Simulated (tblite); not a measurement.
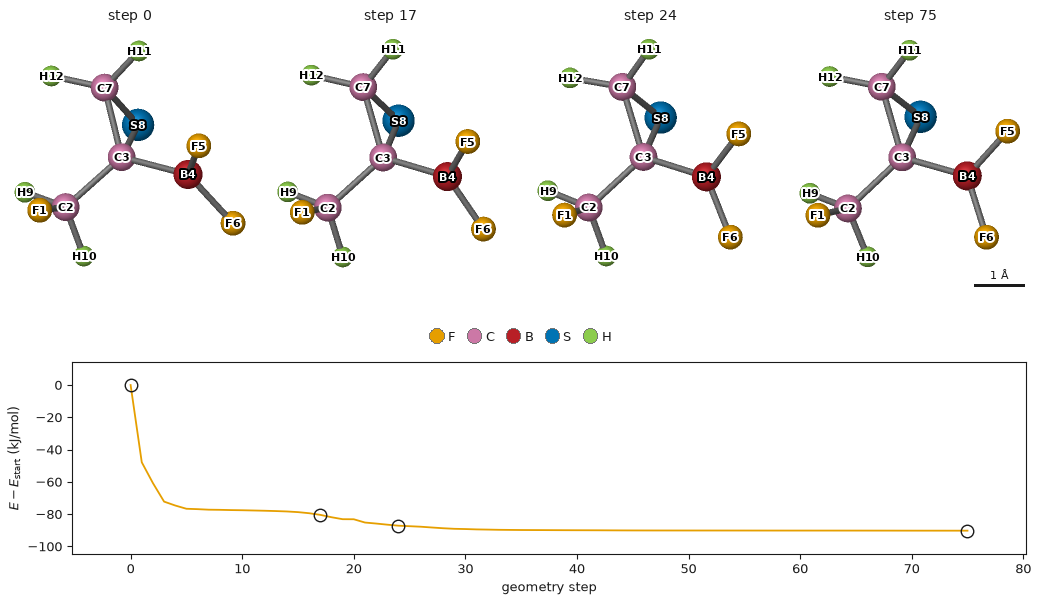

Frames of a relaxation of C3H4BF3S, marked on the history of the run. Style: ball-and-stick. Shown at a tilt.

These are results of tblite 0.8.0, GFN2-xTB geometry optimisation, gas phase, not measurements. 

Question: What happens along the run?

Answer: F5 moves most after the best rigid fit: 1.06 Å. By element the largest moves are F 1.06 Å, H 0.27 Å, S 0.22 Å, C 0.11 Å, B 0.04 Å. Some distances before and after: B4–F5 1.462 → 1.314 Å, B4–F6 1.439 → 1.313 Å, C7–S8 1.838 → 1.793 Å, C7–H11 1.117 → 1.082 Å. Bond angles that change, for instance: H11–C7–H12 119.7° → 114.8°, F5–B4–F6 119.8° → 115.3°, C3–B4–F5 119.1° → 122.4°. Groups turn about C3–B4 by about 55°. After 75 geometry steps the energy has fallen by 90.2 kJ/mol. Cost: 0.32 s on 1 thread of Arm Neoverse V2, with other jobs on the host. From step 0 to 17: F atoms move most (0.34 Å), energy −80.4 kJ/mol. From step 17 to 24: F atoms move most (0.40 Å), energy −6.70 kJ/mol. From step 24 to 75: F5 moves most (0.33 Å), energy −3.09 kJ/mol.
